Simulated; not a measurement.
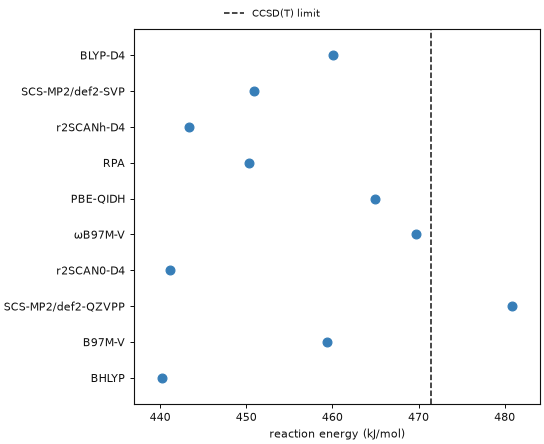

Electronic reaction energy of C₂H₇GaS ([CH3][GaH][CH2]S) → CH₂ ([CH2]) [triplet] + CH₅GaS (S[CH2][GaH2]) (SMILES in brackets) at several levels (functionals in def2-TZVPP unless a basis is named), isolated molecules at PBE0-D4 triple-zeta geometries, minima by their frequencies, no zero-point or thermal terms. The line is frozen-core CCSD(T) at the basis limit (MP2 extrapolated from triple and quadruple zeta, plus CCSD(T) less MP2 in a smaller set). RPA and PBE-QIDH hold a correlation term that converges slowly with the basis, so part of the distance to the limit is basis error. No dispersion term is added to PBE-QIDH and BHLYP. The distance of SCS-MP2/def2-SVP and SCS-MP2/def2-QZVPP to the limit includes basis error. The limit lies 12.2 kJ/mol from CCSD(T)/def2-TZVPP, so the line itself is uncertain by a part of that.

What do zero-point energy and temperature add?

Answer. Zero-point change −30.7 kJ/mol; at 298.15 K and 1 bar the CCSD(T) limit plus thermal terms gives an enthalpy of reaction of 445.2 and a free energy of 401.9 kJ/mol (harmonic PBE0-D4 modes, ideal gas).

Give the values.

Answer.
| level | kJ/mol | less CCSD(T) limit |
| --- | --- | --- |
| BLYP-D4 | 460.0 | −11.4 |
| SCS-MP2/def2-SVP | 450.9 | −20.6 |
| r2SCANh-D4 | 443.4 | −28.1 |
| RPA | 450.4 | −21.1 |
| PBE-QIDH | 464.9 | −6.5 |
| ωB97M-V | 469.7 | −1.7 |
| r2SCAN0-D4 | 441.1 | −30.3 |
| SCS-MP2/def2-QZVPP | 480.9 | 9.5 |
| B97M-V | 459.3 | −12.1 |
| BHLYP | 440.2 | −31.2 |
| CCSD(T) limit | 471.4 | 0.0 |

Known limits of this run: no scalar relativity up to krypton; outer-core shells are correlated without core-valence functions, which makes the correlated values less sure; one conformer of each flexible molecule; other spin states of the triplet species weren't compared here.
